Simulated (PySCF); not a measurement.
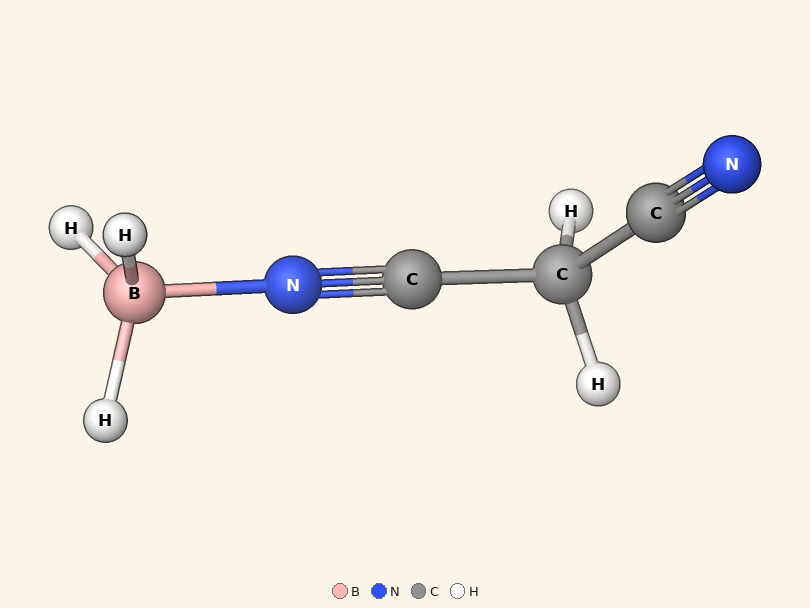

A ball-and-stick model of a molecule.

Computed geometry: PBE0-D3(BJ)/def2-SVP optimisation. No frequency run is at hand to confirm it as a minimum.

### Count the atoms of each element.

C₃H₅BN₂, 11 atoms: 3 carbon, 5 hydrogen, 1 boron and 2 nitrogen.

### Name functional groups in it.

Among them: nitrile, B–H bond.

### Describe its rings.

It has no ring.

Time and hardware: the PBE0-D3(BJ)/def2-SVP geometry optimisation behind this took 25 s of wall time on one thread of Arm Neoverse V1. Shared host.
